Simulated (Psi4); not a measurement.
**CHFNSi (SMILES N#C[SiH]F) at UMP2/aug-cc-pVDZ (density fitting with cc-pvdz-jkfit, density fitting for correlation, sweep point 2)**

What is the vertical ionisation energy of CHFNSi at UMP2/aug-cc-pVDZ (density fitting with cc-pvdz-jkfit, density fitting for correlation, sweep point 2)? 

Program for the calculation: Psi4 1.11.

2 further runs of the same task are left out: 2 set aside as unsound or not needed.

**1. Starting point**

The species is CHFNSi (5 atoms), meant as a doublet with charge 0. As SMILES, `N#C[SiH]F`. The coordinates come from a PBE0-D4/def2-TZVP relaxation.

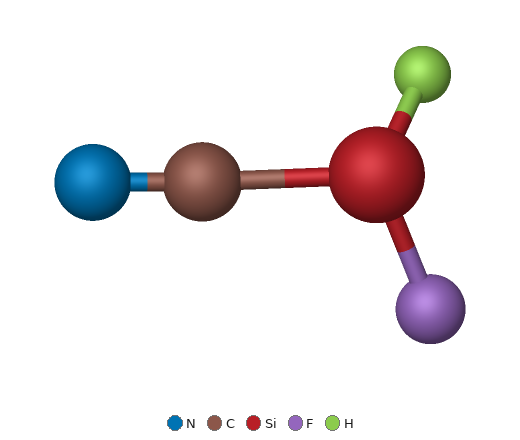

Viewed from a chosen angle; nitrogen blue, carbon brown, silicon red, fluorine purple, hydrogen green.

**2. A single-point energy at UMP2/aug-cc-pVDZ (density fitting with cc-pvdz-jkfit, density fitting for correlation, sweep point 2)**

The input, job.inp:

```
memory 1600 MB

molecule molecule1 {
  0 2
  N      1.347400    -1.164000     1.391300
  C      0.713800    -0.590000     0.616200
  Si    -0.146100     0.297600    -0.743500
  F     -1.590300    -0.347100    -0.917700
  H     -0.274900     1.730000    -0.387600
  symmetry c1
}

set reference uhf
set puream true
set scf_type df
set num_frozen_docc 8
set df_basis_scf cc-pvdz-jkfit
set maxiter 150

result = energy('mp2/aug-cc-pVDZ')
```

Started as:

```bash
$ psi4 -n 1 job.inp job.out
```

job.out:

```text
[...]
  Running in c1 symmetry.
[...]
  Nuclear repulsion =  130.764801251187777
[...]
  Multiplicity = 2
[...]
  Nalpha       = 19
  Nbeta        = 18
[...]
    Number of basis functions: 105
[...]
   @DF-UHF iter   1:  -481.15975425184206   -1.12571e+00   4.49685e-03 ADIIS/DIIS
[...]
   @DF-UHF iter  22:  -481.30942334598922   -7.21911e-12   7.41681e-09 DIIS
[...]
   @S^2 Observed:                7.949733930E-01
[...]
    Orbital Energies [Eh]
    ---------------------
    Alpha Occupied:
       1A    -68.900270     2A    -26.336152     3A    -15.620922
       4A    -11.278690     5A     -6.241296     6A     -4.352464
       7A     -4.345455     8A     -4.343892     9A     -1.632894
      10A     -1.254328    11A     -0.847537    12A     -0.736600
      13A     -0.708411    14A     -0.696671    15A     -0.613333
      16A     -0.562136    17A     -0.520302    18A     -0.504108
      19A     -0.393314
    Alpha Virtual:
      20A      0.034945    21A      0.041782    22A      0.051243
      23A      0.055719    24A      0.082863    25A      0.092628
[...]
  @DF-UHF Final Energy:  -481.30942334598922
   => Energetics <=
    Nuclear Repulsion Energy =            130.7648012511877766
    One-Electron Energy =                -924.9802506976652694
    Two-Electron Energy =                 312.9060261004882477
    Total Energy =                       -481.3094233459892166
  UHF NO Occupations:
  HONO-2 :   17  A 1.9948434
  HONO-1 :   18  A 1.9841522
[...]
 Multipole Moments:
 ------------------------------------------------------------------------------------
     Multipole            Electronic (a.u.)      Nuclear  (a.u.)        Total (a.u.)
 ------------------------------------------------------------------------------------
 L = 1.  Multiply by 2.5417464519 to convert [e a0] to [Debye]
 Dipole X            :         -1.4262877            1.2366637           -0.1896240
 Dipole Y            :         -1.0708888            1.9626300            0.8917412
 Dipole Z            :         -1.3371919            0.4841691           -0.8530228
 Magnitude           :                                                    1.2485221
[...]
```

It took 2.5 s on 1 thread of Intel Xeon Platinum 8488C (Sapphire Rapids), shared host; peak memory 0.29 GiB.

**3. The singlet cation**

The input, job.inp:

```
memory 1.6 GB

molecule molecule1 {
  1 1
  N      1.347400    -1.164000     1.391300
  C      0.713800    -0.590000     0.616200
  Si    -0.146100     0.297600    -0.743500
  F     -1.590300    -0.347100    -0.917700
  H     -0.274900     1.730000    -0.387600
  symmetry c1
}

set {
  reference rhf
  puream true
  scf_type df
  num_frozen_docc 8
  df_basis_scf cc-pvdz-jkfit
}

e_tot, wfn = energy('mp2/aug-cc-pVDZ', return_wfn=True)
```

Started as:

```bash
$ psi4 job.inp job.out -n 1
```

job.out:

```text
[...]
  Running in c1 symmetry.
[...]
  Nuclear repulsion =  130.764801251187777
[...]
  Multiplicity = 1
[...]
  Nalpha       = 18
  Nbeta        = 18
[...]
    Number of basis functions: 105
[...]
   @DF-RHF iter   1:  -480.81865696946670   -7.84613e-01   4.48191e-03 ADIIS/DIIS
[...]
   @DF-RHF iter  14:  -480.94906354200828   -3.18323e-12   3.85544e-09 DIIS
[...]
    Orbital Energies [Eh]
    ---------------------
    Doubly Occupied:
       1A    -69.236849     2A    -26.591429     3A    -15.854720
       4A    -11.506067     5A     -6.567363     6A     -4.674639
       7A     -4.672827     8A     -4.671511     9A     -1.874349
      10A     -1.463868    11A     -1.084432    12A     -0.972194
      13A     -0.942399    14A     -0.930502    15A     -0.841289
      16A     -0.783367    17A     -0.713008    18A     -0.709764
[...]
  @DF-RHF Final Energy:  -480.94906354200828
   => Energetics <=
    Nuclear Repulsion Energy =            130.7648012511877766
    One-Electron Energy =                -915.2465772183745685
    Two-Electron Energy =                 303.5327124251784880
    Total Energy =                       -480.9490635420082754
[...]
 Multipole Moments:
 ------------------------------------------------------------------------------------
     Multipole            Electronic (a.u.)      Nuclear  (a.u.)        Total (a.u.)
 ------------------------------------------------------------------------------------
 L = 1.  Multiply by 2.5417464519 to convert [e a0] to [Debye]
 Dipole X            :         -0.8288004            1.2366637            0.4078633
 Dipole Y            :         -0.3853992            1.9626300            1.5772308
 Dipole Z            :         -2.2377217            0.4841691           -1.7535526
 Magnitude           :                                                    2.3935238
[...]
```

It took 2.2 s on 1 thread of Intel Xeon Platinum 8488C (Sapphire Rapids), shared host; peak memory 0.29 GiB.

**4. Outcome**

Level: UMP2/aug-cc-pVDZ (density fitting with cc-pvdz-jkfit, density fitting for correlation, sweep point 2), 8 core orbitals frozen.

| quantity | value |
| --- | --- |
| doublet CHFNSi: total energy | -481.87332 Eh |
| doublet CHFNSi: HOMO energy (Hartree–Fock orbitals) (highest over α and β) | -10.70 eV |
| doublet CHFNSi: LUMO energy (Hartree–Fock orbitals) (lowest over α and β) | 0.00 eV |
| doublet CHFNSi: correlation energy (8 core orbitals frozen) | -563.9 mEh |
| doublet CHFNSi: ⟨S²⟩ of the reference determinant | 0.795 |
| singlet cation: total energy | -481.52170 Eh |
| singlet cation: HOMO energy (Hartree–Fock orbitals) | -19.31 eV |
| singlet cation: LUMO energy (Hartree–Fock orbitals) | -8.85 eV |
| singlet cation: HOMO–LUMO gap (Hartree–Fock orbitals) | 10.46 eV |
| singlet cation: correlation energy (8 core orbitals frozen) | -572.6 mEh |
| vertical ionisation energy (to the singlet cation) | 9.568 eV |

**Reading.** The vertical ionisation energy comes to 9.57 eV (221 kcal/mol). Only the singlet of the ionised species was computed; a triplet could lie lower.
